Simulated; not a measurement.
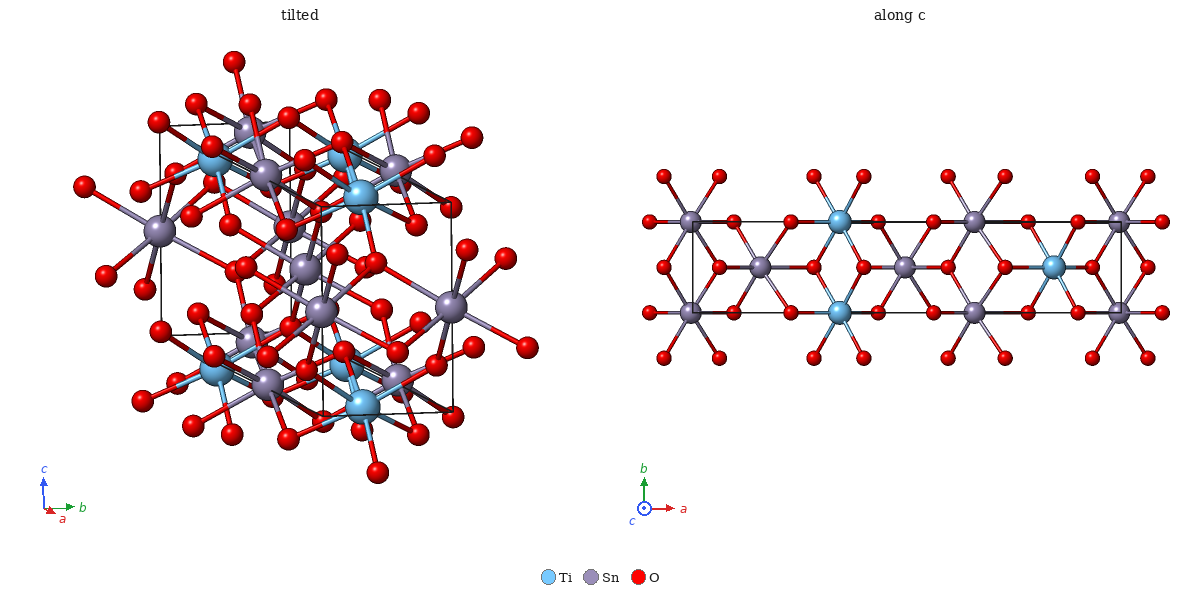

The crystal in a ball-and-stick representation, seen slightly off an axis and along the c axis. The conventional unit cell is drawn as a box. A few atoms beyond the faces are included.

TiSn$_{2}$O$_{6}$, space group Cm (No. 8), a = 14.846 Å, b = 3.147 Å, c = 4.935 Å, α = 90.00°, β = 92.05°, γ = 90.00°. The initial geometry was a structure type filled with these elements by a generator (whether the compound takes this form wasn't checked). Earlier steps of the study, as a rule a relaxation of our own, may have changed the cell and positions, so they can lie some per cent off the listed ones. It went into a calculation with the program.

This one geometry was computed with an electronic-structure code (DFT, plane waves, PAW) at three levels of theory: PBEsol, r2SCAN and PBE.

Q: Which level gives the highest pressure at this volume, and what does that say about its equilibrium volume?

A: Highest: PBE (0.0 GPa), which points to the largest equilibrium volume. Lowest, with the smallest volume: r2SCAN (-6.4 GPa). Levels within 0.5 GPa of each other can't be told apart.

Q: How does the band gap change with the level of theory?

A: PBEsol: a gap of 1.80 eV, indirect; PBE: a gap of 1.87 eV, indirect; r2SCAN: a gap of 2.38 eV, indirect.

Q: Collect the results in a table.

A:
| level | cutoff (eV) | k-mesh of the run's cell | gap (eV) | pressure (GPa) |
| --- | --- | --- | --- | --- |
| PBEsol | 420 | 10×10×6 | 1.80 | -5.5 |
| r2SCAN | 500 | 10×10×6 | 2.38 | -6.4 |
| PBE | 420 | 10×10×6 | 1.87 | 0.0 |

Gaps are taken on the k-mesh, the band path or extra points of each run.

Wall time of the runs with 9 atoms in the input: PBE single point, 2.6 min; PBEsol single point, 3.1 min; r2SCAN single point, 4.1 min. They ran on 4 threads of Intel Xeon Platinum 8259CL (Skylake/Cascade Lake). Launch command: `dft run input.yaml --threads 4 --pin off --max-ram 8192MiB --backend cpu --events-out ev --progress --plain --runs-dir out`. This isn't a like-for-like benchmark. The hosts were shared, so the times are rough. The program was a development build.
